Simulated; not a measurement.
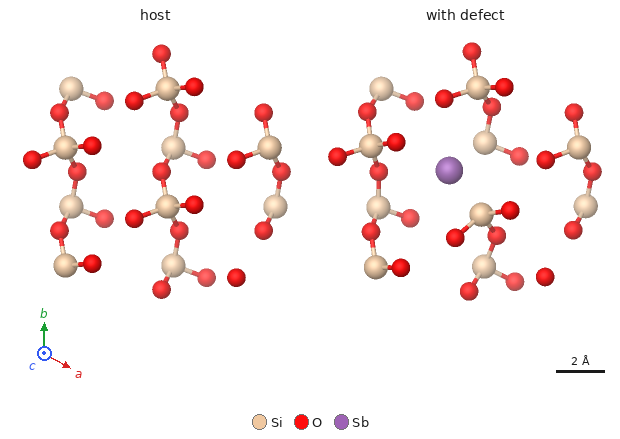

Left: perfect SiO₂. Right: the same region with one point defect, after relaxing the atoms in a supercell of 162 sites. A ball-and-stick model of the atoms within 6.0 Å of one point, in a slice 4.2 Å thick across the line of sight, seen along the c axis.

Computed with an electronic-structure code, DFT, PBEsol, PAW, plane waves. (plane-wave cutoff 420 eV; k-point mesh 1 × 1 × 1; mesh shifted by (0.25, 0.25, 0.25); no spin polarisation) Fermi-Dirac smearing of 0.01 eV. A uniform background neutralises the charged cell. The axes drawn are those of the host's conventional cell.

Which defect is it?

An oxygen atom is replaced by antimony.

The charge state of the cell is −1.

What does the relaxation do around it?

In the host the O atom has 2 Si at 1.62 Å; the Sb atom ends with 2 Si at 2.38 to 2.41 Å. Of the host's atoms, an oxygen atom moves furthest from its site, by 0.97 Å. The Sb atom itself moves 0.95 Å from where it was put.

Limits of the set-up: the cell is charged, on a uniform background, and energies carry no finite-size correction.

Cost: the PBEsol relaxation behind this (162 atoms in its input) needed 19 s on one NVIDIA GB200 GPU, with 8 threads of Arm Neoverse V2. Command: `dft run in.yaml --threads 8 --pin off --max-ram 118750MiB --runs-dir r --events-out ev --progress --plain --backend cuda --devices 0, --max-vram 170GiB`. The machine was shared, and the program was a development build.
